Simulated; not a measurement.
# AlGaAs2: further runs on a relaxed guess, part 4 of 4

The task, for AlGaAs2: fit an equation of state.

DFT PBE, scalar-relativistic, plane waves, PAW. The steps go on from the part before.

## Step 13: The cell scaled to 0.88 of its volume

File input.yaml:

```yaml
crystal:
  lattice:
    - [3.8747738926, 2.77e-08, 0.0]
    - [-1.9373869703, 3.355652611, 0.0]
    - [0.0, 0.0, 6.388800844]
  atoms:
    - { symbol: Al, position: [0.0, 0.0, 0.4990944004] }
    - { symbol: Ga, position: [0.6666666667, 0.3333333333, 0.0011019116] }
    - { symbol: As, position: [0.6666666667, 0.3333333333, 0.3748698533] }
    - { symbol: As, position: [0.0, 0.0, 0.8729338346] }
basis:
  ecutwfc: 420
kpoints:
  mp_grid: { grid: [12, 12, 4] }
hamiltonian:
  xc: pbe
scf:
  occupations: { method: gaussian, width: 0.02 }
output:
  forces: true
  stress: true
  eigenvalues: true
relax:
  adjacent_minimum: "off"
  f_tol: 0.01
  max_steps: 30
  cell: { stress_tol: 0.1, fix: [volume] }
```

On the command line:

```sh
dft run input.yaml --threads 1 --pin off --max-ram 3072MiB --backend cpu --events-out ev --progress --plain --runs-dir out
```

Log:

```text
Warning: RAYON_NUM_THREADS=1 ignored (pool sized by the plan → 1); use --threads N
Engine: dft, x86_64-unknown-linux-gnu
Pseudopotentials: kind: paw
Pseudopotential: Al, paw, valence charge 3, recommended cutoff 420 eV (normal), Al.paw
Pseudopotential: Ga, paw, valence charge 13, recommended cutoff 420 eV (normal), Ga.paw
Pseudopotential: As, paw, valence charge 15, recommended cutoff 420 eV (normal), As.paw
Functional definition: PBE
  parameter kappa = 0.804
  parameter beta = 0.06672455060314922
  exchange = pbe_x(kappa = kappa, mu = beta*pi^2/3)
  correlation = pbe_c(beta = beta)
Crystal: 4 atoms, lattice volume = 83.070 Å³
Basis set: ecut = 420 eV, 1665 PW (Γ), exchange–correlation on 54×54×90 points (8 copies of the dense FFT grid, shifted against one another)
Bands: 28, of which v1, the nominal top of the filled ones, is band 23 counted from 1 (22 counted from 0)
Symmetry: 6 space group operations
Space group: P3m1 (ITA 156), of the structure as read, at distance tolerance 4.4e-5 Å
k-points: 69 of 576 (time reversal used)
Non-local potential: Al, projectors of the file, l = 0: 2, l = 1: 2, l = 2: 1
Non-local potential: Ga, projectors of the file, l = 0: 2, l = 1: 2, l = 2: 3, l = 3: 1
Non-local potential: As, projectors of the file, l = 0: 2, l = 1: 2, l = 2: 3, l = 3: 1
PAW form: soft (Blöchl's): semilocal exchange-correlation on the pseudo side does not see the compensation charge
PAW one-centre angular grid: Al, 110 points (default); XC on 64 Gauss nodes
PAW one-centre angular grid: Ga, 590 points (default); XC on 64 Gauss nodes
PAW one-centre angular grid: As, 590 points (default); XC on 64 Gauss nodes
Initial density: superposition of atomic densities (neutral atoms: chi_scale 0, normalization atom), corrected by the library's trained network
Initial wavefunctions: pseudopotential atomic-orbital guess
Functional: x = pbe(κ = 0.804, μ = 0.2195149727645171), c = pbe(β = 0.06672455060314922)
SCF iter   1: F=—  HF=-14034.091075 eV  |F-HF|=—  |Δ(HF+E_count)|=         —  Δρ=1.34e-3  dr2=3.10e-3  ethr=1.77e-3  ⟨swp⟩=6.4  Hψ=8612  notcnv=0
preconditioner: auto → Resta (q_TF=auto, 2.472 Å⁻¹)  ε∞=3.6  [insulator: Δε(μ)=1.199 eV  Ē_g=12.926 eV  σ=0.020 eV  W_gap=1.00  n_scr=22 (ndim 8)  ℏωp=20.8 eV  f_vac=0.033  D(μ)=0.00/eV (n_scr^D=0)  ε∞_Penn≈3.6]
SCF iter   2: F=—  HF=-14034.089129 eV  |F-HF|=—  |Δ(HF+E_count)|=   1.95e-3  Δρ=7.47e-4  dr2=6.56e-4  ethr=6.73e-6  ⟨swp⟩=2.0  Hψ=3657  notcnv=0  defer=67
SCF iter   3: F=—  HF=-14034.089073 eV  |F-HF|=—  |Δ(HF+E_count)|=   5.58e-5  Δρ=3.55e-4  dr2=1.55e-4  ethr=1.43e-6  ⟨swp⟩=2.0  Hψ=2763  notcnv=0  defer=67
SCF iter   4: F=—  HF=-14034.089063 eV  |F-HF|=—  |Δ(HF+E_count)|=   1.03e-5  Δρ=1.40e-4  dr2=1.91e-5  ethr=3.38e-7  ⟨swp⟩=2.0  Hψ=2760  notcnv=0  defer=67
SCF iter   5: F=—  HF=-14034.089072 eV  |F-HF|=—  |Δ(HF+E_count)|=   9.40e-6  Δρ=3.82e-5  dr2=1.52e-6  ethr=4.15e-8  ⟨swp⟩=2.0  Hψ=2770  notcnv=0  defer=67
SCF iter   6: F=—  HF=-14034.089073 eV  |F-HF|=—  |Δ(HF+E_count)|=   7.38e-7  Δρ=1.07e-5  dr2=1.30e-7  ethr=3.30e-9  ⟨swp⟩=2.0  Hψ=3450  notcnv=0  defer=67
SCF iter   7: F=-14034.089073 eV  HF=-14034.089073 eV  |F-HF|=2.78e-8  |Δ(HF+E_count)|=   1.42e-7  Δρ=4.76e-6  dr2=1.63e-8  ethr=2.17e-10  ⟨swp⟩=8.3  Hψ=8493  notcnv=0
SCF 1 converged in 7 iterations: F = -14034.089073 eV  dr2 = 1.63e-8
relax step   1: F+E_penalty+E_count = -14034.08907300 eV  Δ(F+E_penalty+E_count) = +0.000e0 eV  max|allowed force component| = 1.663e-2 eV/Å  Δτ_max = 0.0000 Å  P = +10.891 GPa  Ω = 83.070 Å³  fix = [volume]  reactions: volume +10.891 GPa  (7 SCF iters, dr2 threshold 1.00e-7 eV, accepted)
Initial density: handed on by an earlier stage of this run
Initial wavefunctions: those handed on with the density
iter 1 solved again at ethr=1.10e-8 eV; its pass at ethr=3.10e-3 eV (dr2=5.08e-6 eV) is discarded
SCF iter   1: F=—  HF=-14034.089102 eV  |F-HF|=—  |Δ(HF+E_count)|=         —  Δρ=1.05e-4  dr2=6.20e-6  ethr=1.10e-8  ⟨swp⟩=2.2  Hψ=9556  notcnv=0
preconditioner: auto → Resta (q_TF=auto, 2.472 Å⁻¹)  ε∞=3.6  [insulator: Δε(μ)=1.221 eV  Ē_g=12.912 eV  σ=0.020 eV  W_gap=1.00  n_scr=22 (ndim 8)  ℏωp=20.8 eV  f_vac=0.032  D(μ)=0.00/eV (n_scr^D=0)  ε∞_Penn≈3.6]
SCF iter   2: F=—  HF=-14034.089100 eV  |F-HF|=—  |Δ(HF+E_count)|=   1.26e-6  Δρ=5.50e-5  dr2=1.77e-6  ethr=1.10e-8  ⟨swp⟩=2.0  Hψ=2219  notcnv=0
SCF iter   3: F=—  HF=-14034.089100 eV  |F-HF|=—  |Δ(HF+E_count)|=   3.13e-7  Δρ=7.28e-6  dr2=7.10e-8  ethr=3.84e-9  ⟨swp⟩=2.0  Hψ=2423  notcnv=0
SCF iter   4: F=-14034.089100 eV  HF=-14034.089100 eV  |F-HF|=8.87e-9  |Δ(HF+E_count)|=   4.03e-9  Δρ=2.86e-6  dr2=6.11e-9  ethr=3.76e-11  ⟨swp⟩=4.7  Hψ=7232  notcnv=0
SCF 2 converged in 4 iterations: F = -14034.089100 eV  dr2 = 6.11e-9
relax step   2: F+E_penalty+E_count = -14034.08909997 eV  Δ(F+E_penalty+E_count) = -2.697e-5 eV  max|allowed force component| = 4.663e-3 eV/Å  Δτ_max = 0.0012 Å  P = +10.888 GPa  Ω = 83.070 Å³  energy of the carried Pulay correction = +2.383e-16 eV  fix = [volume]  reactions: volume +10.888 GPa  (4 SCF iters, dr2 threshold 1.73e-8 eV, accepted)
Initial wavefunctions: pseudopotential atomic-orbital guess (no wavefunctions were taken with the density)
iter 1 solved again at ethr=1.91e-7 eV; its pass at ethr=3.10e-3 eV (dr2=8.78e-5 eV) is discarded
SCF iter   1: F=—  HF=-14034.089098 eV  |F-HF|=—  |Δ(HF+E_count)|=         —  Δρ=4.27e-6  dr2=1.10e-8  ethr=1.91e-7  ⟨swp⟩=2.5  Hψ=12747  notcnv=0
eigensolver tolerance schedule: the retry pair's looser diagonalisation over-reported the residual by 7957.68 of it (diagonalisation noise at 0.96 of the residual, at the tolerance the schedule requests for it); recorded, not acted on — ethr = c·dr2/N_el stays at c = 1.0e-1
SCF iter   2: F=—  HF=-14034.089097 eV  |F-HF|=—  |Δ(HF+E_count)|=   1.35e-6  Δρ=1.88e-6  dr2=3.17e-9  ethr=2.40e-11  ⟨swp⟩=3.0  Hψ=4062  notcnv=0
SCF iter   3: F=—  HF=-14034.089097 eV  |F-HF|=—  |Δ(HF+E_count)|=  1.26e-10  Δρ=1.21e-6  dr2=1.33e-9  ethr=6.88e-12  ⟨swp⟩=2.0  Hψ=2300  notcnv=0
SCF iter   4: F=—  HF=-14034.089097 eV  |F-HF|=—  |Δ(HF+E_count)|=  7.97e-10  Δρ=5.56e-7  dr2=3.81e-10  ethr=2.89e-12  ⟨swp⟩=2.0  Hψ=2778  notcnv=0
SCF iter   5: F=-14034.089097 eV  HF=-14034.089097 eV  |F-HF|=9.09e-12  |Δ(HF+E_count)|=  1.09e-10  Δρ=2.39e-7  dr2=5.70e-11  ethr=1.00e-12  ⟨swp⟩=4.0  Hψ=6603  notcnv=0
SCF 3 converged in 5 iterations: F = -14034.089097 eV  dr2 = 5.70e-11
relax step   3: F+E_penalty+E_count = -14034.08909699 eV  Δ(F+E_penalty+E_count) = +2.985e-6 eV  max|allowed force component| = 4.661e-3 eV/Å  Δτ_max = 0.0000 Å  P = +10.888 GPa  Ω = 83.070 Å³  fix = [volume]  reactions: volume +10.888 GPa  stress off target by 2.95e-2 GPa on what of the cell is left free  SCF on the basis re-selected at this cell (its energy is not comparable with the rows above)  (5 SCF iters)
basis re-selected at this cell: Δ(F+E_penalty+E_count) = +2.985e-6 eV, ΔP = +0.000 GPa vs the last step (what re-selecting the basis moved, of the pressure what is left beyond the Pulay correction that the steps carried, after the strain that the cell walked since its last selection, with what the two solves' SCF thresholds leave and, on support functions, any second-order correction that the steps lacked; it is no measure of the basis error at this ecutwfc). This SCF's stress stands 2.95e-2 GPa from its target on what of the cell is left free (relax.cell.stress_tol is 1.00e-1 GPa) and its largest allowed force component is 4.66e-3 eV/Å (relax.f_tol is 1.00e-2 eV/Å): within both
SCF converged after 5 iterations
Free energy (F): -14034.089097 eV
Harris-Foulkes:  -14034.089097 eV  (|F-HF|=9.09e-12)
Internal energy: -14034.089097 eV  (E = F + TS)
E sigma→0 (E₀):  -14034.089097 eV
Fermi energy:    9.122050 eV
--- Per-component energies (eV) ---
  E_band       = -541.435671
  E_kinetic    = 351.535384
  E_local      = -6205.992885  (includes V_loc(G=0)·N_el)
  E_nonlocal   = -905.417094
  E_hartree    = 3209.420638
  E_xc         = -270.116209
  E_vxc        = -249.316539  (∫ρ·V_xc dr)
  E_paw        = -6127.054672  (= ΣΔE_a)
  E_vpaw       = 48.914385  (= ΣTr[D̂ρ^β])
  E_aug_tail   = -0.000122  (compensation charges beyond the density's cutoff)
  E_ewald      = -4086.464138
  E_smearing   = -0.000000  (= −TS)
  E_closure    = -0.000000  (closes the sum)
  Σ components = -14034.089097   (vs F -14034.089097, Δ=0.00e0)
--- Forces (eV/Å), atoms counted from 1 ---
  atom   1  Al     0.00000000     0.00000000     0.00353335
  atom   2  Ga    -0.00000000    -0.00000000     0.00315763
  atom   3  As     0.00000000    -0.00000000    -0.00466236
  atom   4  As     0.00000000     0.00000000    -0.00203436
  max |Σ_I F_I| component: 5.73e-6 eV/Å
--- Stress (GPa, compression-positive) ---
       10.902307       0.000000       0.000000
        0.000000      10.902307       0.000000
        0.000000       0.000000      10.858127
  P = ⅓ Tr σ = 10.8876 GPa (108.876 kbar)
--- Band table (eV; the first three rows and the last of 69) ---
  k-point 0: bands = ["-26.5313", "-26.5313", "-26.5123", "-26.5069", "-26.5069", "-26.3674", "-26.3516", "-26.3516", "-26.3288", "-26.3288", "-6.3957", "-6.3254", "-6.3254", "-6.2411", "-6.2411", "-4.5273", "-2.6794", "1.7918", "7.2470", "7.2470", "8.2548", "8.5116", "8.5116", "9.7322", "10.8106", "12.2880", "12.2880", "12.7324"]
  k-point 1: bands = ["-26.5313", "-26.5313", "-26.5123", "-26.5069", "-26.5069", "-26.3674", "-26.3516", "-26.3516", "-26.3288", "-26.3288", "-6.3968", "-6.3254", "-6.3254", "-6.2412", "-6.2412", "-4.3500", "-3.0721", "2.5600", "6.6212", "7.3842", "7.3842", "8.2952", "8.2952", "10.1121", "11.5655", "12.4668", "12.4668", "12.9131"]
  k-point 2: bands = ["-26.5313", "-26.5313", "-26.5123", "-26.5069", "-26.5069", "-26.3674", "-26.3516", "-26.3516", "-26.3288", "-26.3288", "-6.3979", "-6.3255", "-6.3255", "-6.2412", "-6.2412", "-3.9846", "-3.6184", "4.0685", "4.6989", "7.6433", "7.6433", "7.9611", "7.9611", "10.4999", "11.1561", "12.8625", "12.8625", "13.1447"]
  k-point 68: bands = ["-26.5304", "-26.5301", "-26.5110", "-26.5072", "-26.5071", "-26.3660", "-26.3522", "-26.3519", "-26.3278", "-26.3276", "-6.4321", "-6.3276", "-6.2995", "-6.2490", "-6.2444", "-2.1825", "-1.9718", "1.5721", "2.5448", "4.3601", "4.4480", "6.7689", "6.7821", "10.6160", "11.3140", "12.7638", "13.4702", "15.3017"]
--- Relaxed structure (2 steps of the walk, 2 accepted, 1 SCFs on fresh bases) ---
  F+E_penalty+E_count = -14034.08909699 eV   max|allowed force component| = 4.661e-3 eV/Å   (the final SCF, on the basis selected at the relaxed cell)
  cell:  # Å, volume = 83.0697 Å³
    - [3.8736094500269393, 2.76980803129046e-8, -2.1138356850132872e-21]
    - [-1.9368047490007108, 3.3546441742137576, -4.060529132219168e-20]
    - [-3.4853318891006916e-21, -7.932035490931795e-20, 6.392642485618339]
  atoms:
    - { symbol: Al, position: [-2.7755575615628914e-17, -9.084518217747054e-21, 0.499243281625288] }
    - { symbol: Ga, position: [0.6666666666666666, 0.3333333333333332, 0.0012558715467350092] }
    - { symbol: As, position: [0.6666666666666666, 0.3333333333333332, 0.3746850597426667] }
    - { symbol: As, position: [-2.775557561562892e-17, 7.203095649808787e-21, 0.8728157869853101] }
```

Wall time 37 s (1 thread of Intel Xeon Platinum 8488C (Sapphire Rapids), shared host); peak memory 0.49 GiB.

Step by step:

| step | energy from step 1 (eV/cell) | largest force component (eV/Å) | pressure (GPa) | volume (Å³) |
| --- | --- | --- | --- | --- |
| 1 | 0.0000 | 0.0166 | 10.89 | 83.07 |
| 2 | 0.0000 | 0.0047 | 10.89 | 83.07 |
| 3 | 0.0000 | 0.0047 | 10.89 | 83.07 |

Step 1 is the start. Step 3 repeats the geometry before it on a plane-wave basis chosen anew for that cell, so its energy need not be comparable with the rows above.

|  | before | after | change |
| --- | --- | --- | --- |
| a (Å) | 3.875 | 3.874 | 0.0 % |
| b (Å) | 3.875 | 3.874 | 0.0 % |
| c (Å) | 6.389 | 6.393 | +0.1 % |
| volume (Å³/atom) | 20.77 | 20.77 | 0.0 % |
| shortest distance (Å) | 2.374 | 2.374 | 0.0 % |
| space group (0.01 Å) | P3m1 | P3m1 | same |

Forces and stress were held to the start's 6 operations: a distortion of lower symmetry was not tested.

## Step 14: Equation of state

```csv
volume (Å³/atom),energy above the lowest point (meV/atom),pressure (GPa),gap on the mesh (eV)
20.767,85.8,10.89,1.22
21.475,45.4,7.46,1.07
22.183,19.1,4.56,0.91
22.891,4.5,2.09,0.76
23.599,0.0,0.01,0.60
24.307,4.0,-1.76,0.45
25.015,15.2,-3.26,0.30
25.959,39.3,-4.89,0.11
```

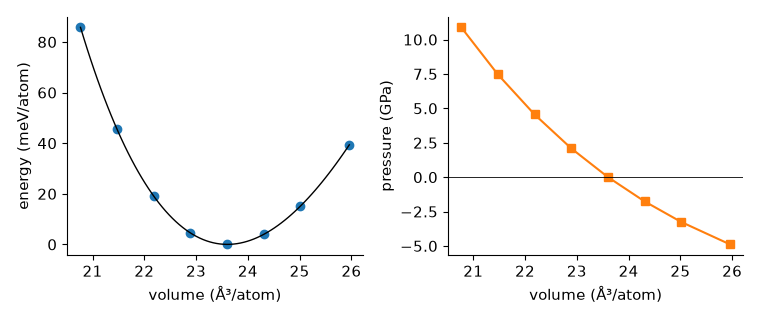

Energy with the third-order Birch-Murnaghan fit and pressure against volume.

## Step 15: Results

This closing draws on all 4 parts.

| quantity | value |
| --- | --- |
| equilibrium volume of the fit | 23.60 Å³/atom |
| bulk modulus | 64 GPa |
| its pressure derivative | 4.5 |

**Reading.** The fit puts the minimum at 23.60 Å³/atom with B = 64 GPa and B' = 4.5. The gap on the mesh goes from 1.22 eV at the smallest volume to 0.11 eV at the largest.

Counted by bands, a gap of 0.42 eV stays open on the mesh in one run that reads as metallic: the smearing reaches across it.
